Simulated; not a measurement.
**Geometry relaxation, with input and output: C$_{3}$H$_{11}$AlN**

- system: C$_{3}$H$_{11}$AlN, multiplicity 2
- method: PBE0/def2-SVP, UKS

Figures and captions count atoms from 1; the log counts them from 0 in places.

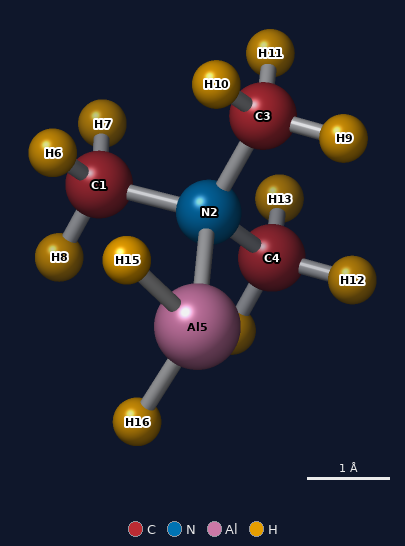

*The starting structure (ball-and-stick view, seen at a tilt; atoms are numbered from 1 in the order of the input). Sticks mark near contacts.*

Bond lengths as drawn: Al–H 1.61 Å, Al–N 2.05 Å, C–H 1.09 to 1.10 Å and C–N 1.47 Å.

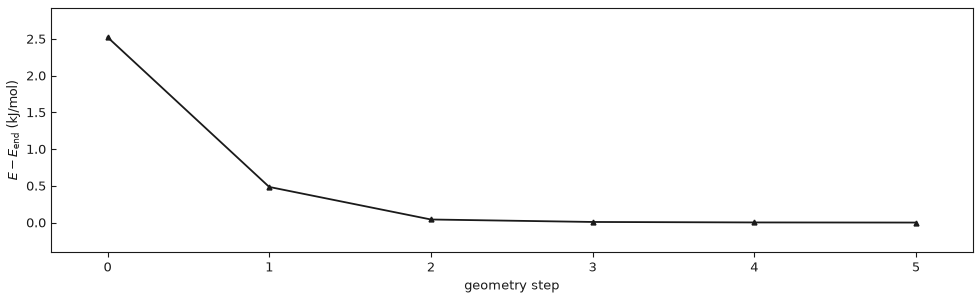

*Progress of the relaxation, step by step (the first geometry is step 0 here and step 1 in the log).*

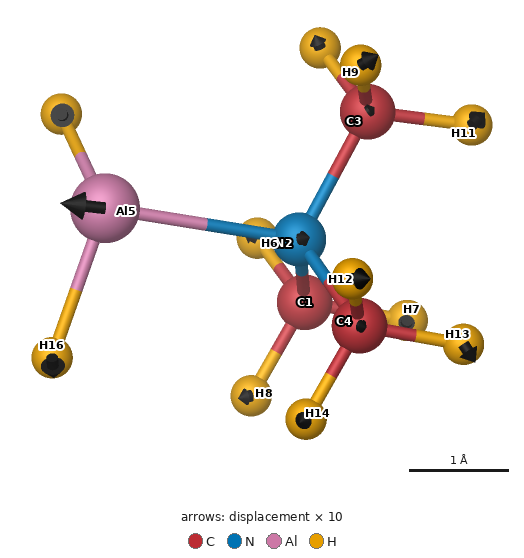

*The starting structure with the displacements as black arrows, magnified 10 times (ball-and-stick view, seen at a tilt). The two geometries are laid on each other by the best rigid fit.*

Al5 moves most after the best rigid fit: 0.047 Å. Largest moves by element: Al 0.047 Å, H 0.030 Å, N 0.013 Å, C 0.009 Å. Among the contacts that change: N2–Al5 2.053 → 2.108 Å, Al5–H15 1.606 → 1.616 Å, C1–H7 1.096 → 1.106 Å, C3–H11 1.096 → 1.105 Å. Over 5 geometry steps the energy falls by 2.52 kJ/mol. Largest force component: 0.4 eV/Å at the start, 0.0022 eV/Å at the end. (Atoms are counted from 1 in the order of the input.)

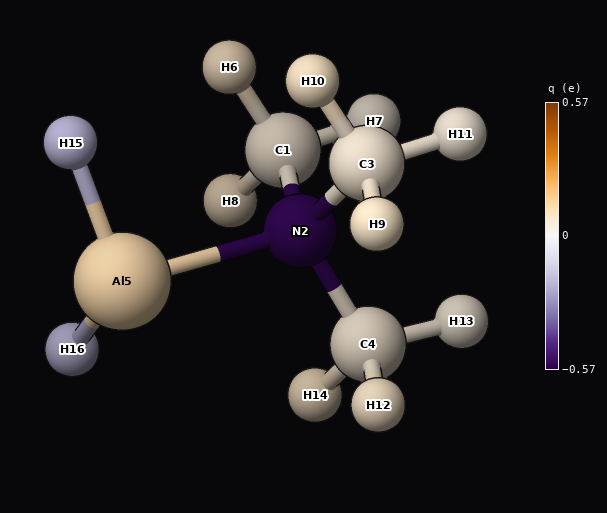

*Mulliken charges, as the colour of each atom (ball-and-stick view, seen at a tilt; atoms are numbered from 1 in the order of the input; Mulliken charges depend strongly on the basis).*

By element: C +0.06, N −0.54, Al +0.12 and H −0.19 to +0.09 e.

The input and output of the run follow.

## Input file
```yaml
crystal:
  periodic: [false, false, false]
  atoms:
    - symbol: C
      position_ang: [-0.410030, 0.333490, -1.422360]
    - symbol: "N"
      position_ang: [0.091540, -0.040900, -0.095470]
    - symbol: C
      position_ang: [1.374430, 0.621560, 0.164800]
    - symbol: C
      position_ang: [0.248370, -1.496930, -0.007280]
    - symbol: Al
      position_ang: [-1.266110, 0.565730, 1.320390]
    - symbol: H
      position_ang: [-0.544290, 1.414480, -1.463590]
    - symbol: H
      position_ang: [0.293440, 0.022320, -2.203250]
    - symbol: H
      position_ang: [-1.374660, -0.145770, -1.589950]
    - symbol: H
      position_ang: [1.721230, 0.353090, 1.162760]
    - symbol: H
      position_ang: [1.236220, 1.701960, 0.121050]
    - symbol: H
      position_ang: [2.123090, 0.318450, -0.576240]
    - symbol: H
      position_ang: [0.596680, -1.760740, 0.991400]
    - symbol: H
      position_ang: [0.969260, -1.853650, -0.751970]
    - symbol: H
      position_ang: [-0.717070, -1.973220, -0.178530]
    - symbol: H
      position_ang: [-1.270920, 2.146180, 1.036030]
    - symbol: H
      position_ang: [-2.552060, -0.268800, 0.842230]
basis:
  gaussian:
    orbitals: def2-SVP
magnetization:
  spin_polarized: true
  initial_magnetization: 1
hamiltonian:
  xc: {name: PBE0}
relax: {}
```

Command:
```bash
dft run molecule.yaml --threads 8 --pin off --max-ram 17400MiB --events-out events.jsonl --progress --plain --runs-dir runs
```

## Log
```
The last accepted step is kept in runs//last_step.txt (removed where the run ends without a failure and the disk answers)
Functional definition: PBE0
  name "PBE0"
  parameter a = 0.25
  parameter kappa = 0.804
  parameter beta = 0.06672455060314922
  exchange = (1 - a)*pbe_x(kappa = kappa, mu = beta*pi^2/3) + a*exact_x
  correlation = pbe_c(beta = beta)
1443 factors; integrals over basis functions are off by at most 3.4e-4 eV
mean field evaluation 1: about -11356.4608 eV, gradient 3.2e1 eV
mean field evaluation 2: about -11355.9712 eV, gradient 3.4e1 eV
mean field evaluation 4: about -11361.6917 eV, gradient 1.8e0 eV
mean field evaluation 8: about -11361.7379 eV, gradient 4.7e-2 eV
mean field evaluation 16: about -11361.7380 eV, gradient 4.0e-5 eV
mean field -11361.73796655 eV, -417.5361690080 hartree, gradient 4.0e-5 eV, S^2 0.750940; 0 other end points of the search recorded, 0 dependent functions left out
the calculation of the forces begins
reference -11361.73800064 eV, -417.5361702608 hartree; 25, 24 occupied and 104, 105 virtual orbitals, 1443 factors
relax step   1: F+E_penalty+E_count = -11361.73796655 eV  Δ(F+E_penalty+E_count) = +0.000e0 eV  max|allowed force component| = 3.973e-1 eV/Å  Δτ_max = 0.0000 Å  (28 SCF iters, accepted)
these checks for a lower state are left out or cut short: starts, cluster_reference, orbital_swaps, neighbouring_geometries, increment
1443 factors; integrals over basis functions are off by at most 3.5e-4 eV
mean field -11361.75909603 eV, -417.5369455021 hartree, gradient 8.5e-5 eV, S^2 0.750931; 0 other end points of the search recorded, 0 dependent functions left out
the calculation of the forces begins
reference -11361.75913015 eV, -417.5369467561 hartree; 25, 24 occupied and 104, 105 virtual orbitals, 1443 factors
relax step   2: F+E_penalty+E_count = -11361.75909603 eV  Δ(F+E_penalty+E_count) = -2.113e-2 eV  max|allowed force component| = 1.575e-1 eV/Å  Δτ_max = 0.0212 Å  (28 SCF iters, accepted)
these checks for a lower state are left out or cut short: starts, cluster_reference, orbital_swaps, neighbouring_geometries, increment
1443 factors; integrals over basis functions are off by at most 3.5e-4 eV
mean field -11361.76368842 eV, -417.5371142696 hartree, gradient 8.4e-5 eV, S^2 0.750930; 0 other end points of the search recorded, 0 dependent functions left out
the calculation of the forces begins
reference -11361.76372258 eV, -417.5371155249 hartree; 25, 24 occupied and 104, 105 virtual orbitals, 1443 factors
relax step   3: F+E_penalty+E_count = -11361.76368842 eV  Δ(F+E_penalty+E_count) = -4.592e-3 eV  max|allowed force component| = 4.315e-2 eV/Å  Δτ_max = 0.0281 Å  (29 SCF iters, accepted)
these checks for a lower state are left out or cut short: starts, cluster_reference, orbital_swaps, neighbouring_geometries, increment
1443 factors; integrals over basis functions are off by at most 3.5e-4 eV
mean field evaluation 32: about -11361.7640 eV, gradient 2.4e-5 eV
mean field -11361.76403765 eV, -417.5371271033 hartree, gradient 2.4e-5 eV, S^2 0.750929; 0 other end points of the search recorded, 0 dependent functions left out
the calculation of the forces begins
reference -11361.76407178 eV, -417.5371283575 hartree; 25, 24 occupied and 104, 105 virtual orbitals, 1443 factors
relax step   4: F+E_penalty+E_count = -11361.76403765 eV  Δ(F+E_penalty+E_count) = -3.492e-4 eV  max|allowed force component| = 2.514e-2 eV/Å  Δτ_max = 0.0130 Å  (25 SCF iters, accepted)
these checks for a lower state are left out or cut short: starts, cluster_reference, orbital_swaps, neighbouring_geometries, increment
1443 factors; integrals over basis functions are off by at most 3.5e-4 eV
mean field -11361.76410516 eV, -417.5371295844 hartree, gradient 1.4e-5 eV, S^2 0.750929; 0 other end points of the search recorded, 0 dependent functions left out
the calculation of the forces begins
reference -11361.76413930 eV, -417.5371308388 hartree; 25, 24 occupied and 104, 105 virtual orbitals, 1443 factors
relax step   5: F+E_penalty+E_count = -11361.76410516 eV  Δ(F+E_penalty+E_count) = -6.751e-5 eV  max|allowed force component| = 2.340e-2 eV/Å  Δτ_max = 0.0033 Å  (25 SCF iters, accepted)
these checks for a lower state are left out or cut short: starts, cluster_reference, orbital_swaps, neighbouring_geometries, increment
1443 factors; integrals over basis functions are off by at most 3.5e-4 eV
mean field -11361.76412199 eV, -417.5371302026 hartree, gradient 4.4e-5 eV, S^2 0.750929; 0 other end points of the search recorded, 0 dependent functions left out
the calculation of the forces begins
reference -11361.76415612 eV, -417.5371314569 hartree; 25, 24 occupied and 104, 105 virtual orbitals, 1443 factors
relax step   6: F+E_penalty+E_count = -11361.76412199 eV  Δ(F+E_penalty+E_count) = -1.682e-5 eV  max|allowed force component| = 2.177e-3 eV/Å  Δτ_max = 0.0013 Å  (21 SCF iters, accepted)
1443 factors; integrals over basis functions are off by at most 3.5e-4 eV
mean field -11361.76412199 eV, -417.5371302026 hartree, gradient 4.4e-5 eV, S^2 0.750929; 1 other end points of the search recorded, 0 dependent functions left out
the calculation of the forces begins
reference -11361.76415612 eV, -417.5371314569 hartree; 25, 24 occupied and 104, 105 virtual orbitals, 1443 factors
Total energy: -11361.76415612 eV, -417.5371314569 hartree
Atom 0 at    -0.412658     0.334262    -1.416068 Å, force    -0.000646     0.000286     0.000620 eV/Å
Atom 1 at     0.102607    -0.046895    -0.094817 Å, force     0.001321    -0.000894     0.002177 eV/Å
Atom 2 at     1.383008     0.621209     0.165058 Å, force    -0.001062     0.000199    -0.000637 eV/Å
Atom 3 at     0.253578    -1.503921    -0.007570 Å, force    -0.000710     0.000863    -0.000521 eV/Å
Atom 4 at    -1.299493     0.580967     1.349196 Å, force    -0.000388     0.000215    -0.001156 eV/Å
Atom 5 at    -0.552156     1.423090    -1.453641 Å, force    -0.000184    -0.000525    -0.000193 eV/Å
Atom 6 at     0.286980     0.027165    -2.215064 Å, force     0.000692    -0.000330    -0.000220 eV/Å
Atom 7 at    -1.386458    -0.146296    -1.581007 Å, force     0.000364     0.000437    -0.000115 eV/Å
Atom 8 at     1.743752     0.347991     1.166809 Å, force     0.000495     0.000447    -0.000505 eV/Å
Atom 9 at     1.239829     1.709999     0.133574 Å, force     0.000461     0.000933     0.000101 eV/Å
Atom 10 at     2.139266     0.330005    -0.585812 Å, force     0.000196     0.000255     0.000237 eV/Å
Atom 11 at     0.614171    -1.776975     0.994283 Å, force    -0.000022    -0.000585    -0.000603 eV/Å
Atom 12 at     0.969033    -1.872242    -0.764535 Å, force    -0.000150    -0.000330     0.000185 eV/Å
Atom 13 at    -0.722498    -1.982387    -0.166614 Å, force    -0.000484    -0.000937    -0.000007 eV/Å
Atom 14 at    -1.274528     2.161080     1.011303 Å, force    -0.000117    -0.000437     0.000334 eV/Å
Atom 15 at    -2.565312    -0.269801     0.814923 Å, force     0.000233     0.000402     0.000303 eV/Å
Dipole moment:     0.793212    -0.365232    -0.692460 e Å
```

## Trajectory as extended XYZ (Å, eV, eV/Å), 6 frames, from step=1 to step=6
```
16
Properties=species:S:1:pos:R:3:forces:R:3 step=1 energy=-11361.73797
C    -0.4100    0.3335   -1.4224    0.0574  -0.0474   0.2053
N     0.0915   -0.0409   -0.0955    0.2116  -0.0975  -0.1830
C     1.3744    0.6216    0.1648   -0.2021  -0.0969  -0.0861
C     0.2484   -1.4969   -0.0073   -0.0279   0.2311  -0.0596
Al   -1.2661    0.5657    1.3204   -0.1833   0.0651   0.3973
H    -0.5443    1.4145   -1.4636   -0.0527   0.2834  -0.0321
H     0.2934    0.0223   -2.2033    0.1818  -0.0780  -0.2290
H    -1.3747   -0.1458   -1.5899   -0.2611  -0.1087  -0.0638
H     1.7212    0.3531    1.1628    0.1223  -0.0509   0.2885
H     1.2362    1.7020    0.1211   -0.0153   0.2965   0.0087
H     2.1231    0.3185   -0.5762    0.1996  -0.0678  -0.1814
H     0.5967   -1.7607    0.9914    0.0912  -0.1092   0.2839
H     0.9693   -1.8537   -0.7520    0.1803  -0.1044  -0.1844
H    -0.7171   -1.9732   -0.1785   -0.2537  -0.1522  -0.0278
H    -1.2709    2.1462    1.0360    0.0249   0.1105  -0.0608
H    -2.5521   -0.2688    0.8422   -0.0730  -0.0737  -0.0758
16
Properties=species:S:1:pos:R:3:forces:R:3 step=2 energy=-11361.75910
C    -0.4139    0.3353   -1.4197    0.0205  -0.0176   0.0821
N     0.0945   -0.0426   -0.0937    0.1575  -0.0735  -0.1245
C     1.3777    0.6238    0.1663   -0.0819  -0.0481  -0.0359
C     0.2482   -1.5010   -0.0063   -0.0040   0.0986  -0.0240
Al   -1.2754    0.5692    1.3391   -0.1496   0.0672   0.1486
H    -0.5510    1.4221   -1.4606   -0.0152   0.0721  -0.0031
H     0.2896    0.0251   -2.2101    0.0495  -0.0210  -0.0647
H    -1.3848   -0.1451   -1.5876   -0.0677  -0.0269  -0.0111
H     1.7312    0.3552    1.1692    0.0373  -0.0152   0.0735
H     1.2379    1.7105    0.1268   -0.0085   0.0750   0.0020
H     2.1312    0.3237   -0.5799    0.0625  -0.0145  -0.0473
H     0.6003   -1.7709    0.9968    0.0286  -0.0317   0.0721
H     0.9696   -1.8628   -0.7569    0.0503  -0.0376  -0.0492
H    -0.7236   -1.9800   -0.1738   -0.0668  -0.0347  -0.0068
H    -1.2619    2.1515    1.0177    0.0020   0.0193  -0.0045
H    -2.5502   -0.2767    0.8227   -0.0146  -0.0115  -0.0072
16
Properties=species:S:1:pos:R:3:forces:R:3 step=3 energy=-11361.76369
C    -0.4119    0.3341   -1.4175    0.0075  -0.0056   0.0201
N     0.1022   -0.0467   -0.0945    0.0392  -0.0177  -0.0382
C     1.3850    0.6212    0.1639   -0.0431  -0.0091   0.0145
C     0.2547   -1.5053   -0.0088   -0.0177   0.0387   0.0184
Al   -1.2996    0.5813    1.3466   -0.0168   0.0062   0.0325
H    -0.5510    1.4232   -1.4556    0.0017  -0.0097  -0.0023
H     0.2895    0.0257   -2.2149   -0.0103   0.0053   0.0018
H    -1.3859   -0.1466   -1.5829    0.0092   0.0042  -0.0012
H     1.7442    0.3508    1.1675   -0.0026   0.0015  -0.0155
H     1.2421    1.7103    0.1293    0.0056  -0.0098  -0.0014
H     2.1408    0.3263   -0.5860   -0.0064   0.0037   0.0048
H     0.6116   -1.7790    0.9947   -0.0015   0.0033  -0.0155
H     0.9731   -1.8714   -0.7641   -0.0070   0.0026   0.0047
H    -0.7212   -1.9837   -0.1713    0.0113   0.0009  -0.0005
H    -1.2817    2.1650    1.0196    0.0088  -0.0200  -0.0121
H    -2.5728   -0.2678    0.8239    0.0222   0.0055  -0.0102
16
Properties=species:S:1:pos:R:3:forces:R:3 step=4 energy=-11361.76404
C    -0.4130    0.3346   -1.4169    0.0040  -0.0038   0.0206
N     0.1018   -0.0465   -0.0947    0.0210  -0.0106  -0.0064
C     1.3831    0.6218    0.1651   -0.0235  -0.0099  -0.0024
C     0.2531   -1.5043   -0.0076   -0.0049   0.0251   0.0005
Al   -1.2983    0.5802    1.3523   -0.0012   0.0022  -0.0215
H    -0.5523    1.4236   -1.4547    0.0005  -0.0053   0.0004
H     0.2872    0.0270   -2.2155   -0.0032   0.0014   0.0040
H    -1.3869   -0.1460   -1.5820    0.0046   0.0024   0.0010
H     1.7428    0.3501    1.1678    0.0004   0.0001  -0.0066
H     1.2401    1.7108    0.1319    0.0018  -0.0053  -0.0008
H     2.1394    0.3287   -0.5851    0.0003   0.0030   0.0032
H     0.6116   -1.7775    0.9951    0.0007   0.0005  -0.0066
H     0.9702   -1.8717   -0.7636   -0.0026  -0.0023   0.0027
H    -0.7229   -1.9827   -0.1686    0.0054   0.0015  -0.0002
H    -1.2733    2.1597    1.0112   -0.0011   0.0016   0.0062
H    -2.5632   -0.2705    0.8154   -0.0024  -0.0006   0.0059
16
Properties=species:S:1:pos:R:3:forces:R:3 step=5 energy=-11361.76411
C    -0.4122    0.3340   -1.4160   -0.0057   0.0042  -0.0145
N     0.1026   -0.0469   -0.0949   -0.0104   0.0053   0.0023
C     1.3824    0.6213    0.1649    0.0212   0.0098   0.0038
C     0.2531   -1.5034   -0.0077    0.0036  -0.0234   0.0010
Al   -1.2992    0.5808    1.3492   -0.0003  -0.0002   0.0041
H    -0.5516    1.4229   -1.4544    0.0005  -0.0023   0.0024
H     0.2877    0.0267   -2.2148   -0.0003   0.0001   0.0013
H    -1.3860   -0.1464   -1.5818    0.0020   0.0005   0.0026
H     1.7437    0.3486    1.1667   -0.0027  -0.0004  -0.0014
H     1.2394    1.7103    0.1334   -0.0016  -0.0033   0.0001
H     2.1392    0.3305   -0.5857   -0.0037  -0.0006   0.0006
H     0.6136   -1.7773    0.9941   -0.0011   0.0027  -0.0011
H     0.9685   -1.8725   -0.7644   -0.0017   0.0033   0.0009
H    -0.7230   -1.9821   -0.1669    0.0019   0.0032   0.0007
H    -1.2742    2.1610    1.0123   -0.0006   0.0008  -0.0014
H    -2.5650   -0.2704    0.8161   -0.0009   0.0004  -0.0015
16
Properties=species:S:1:pos:R:3:forces:R:3 step=6 energy=-11361.76412
C    -0.4127    0.3343   -1.4161   -0.0006   0.0003   0.0006
N     0.1026   -0.0469   -0.0948    0.0013  -0.0009   0.0022
C     1.3830    0.6212    0.1651   -0.0011   0.0002  -0.0006
C     0.2536   -1.5039   -0.0076   -0.0007   0.0009  -0.0005
Al   -1.2995    0.5810    1.3492   -0.0004   0.0002  -0.0012
H    -0.5522    1.4231   -1.4536   -0.0002  -0.0005  -0.0002
H     0.2870    0.0272   -2.2151    0.0007  -0.0003  -0.0002
H    -1.3865   -0.1463   -1.5810    0.0004   0.0004  -0.0001
H     1.7438    0.3480    1.1668    0.0005   0.0004  -0.0005
H     1.2398    1.7100    0.1336    0.0005   0.0009   0.0001
H     2.1393    0.3300   -0.5858    0.0002   0.0003   0.0002
H     0.6142   -1.7770    0.9943    0.0000  -0.0006  -0.0006
H     0.9690   -1.8722   -0.7645   -0.0001  -0.0003   0.0002
H    -0.7225   -1.9824   -0.1666   -0.0005  -0.0009   0.0000
H    -1.2745    2.1611    1.0113   -0.0001  -0.0004   0.0003
H    -2.5653   -0.2698    0.8149    0.0002   0.0004   0.0003
```

## Results in brief

| quantity | value |
| --- | --- |
| outcome | converged |
| total energy | −417.537131 hartree |
| basis functions | 129 |
| largest force | 0.003 eV/Å |
| ⟨S²⟩ | 0.751 |
| SCF solution under orbital rotations | stable |
| dipole moment | 5.35 D |
| hardware | 8 threads of Arm Neoverse V2, 24 GiB of memory available, shared host |
| wall time | 14 s (CPU time 96 s) |
| peak memory | 0.49 GiB |
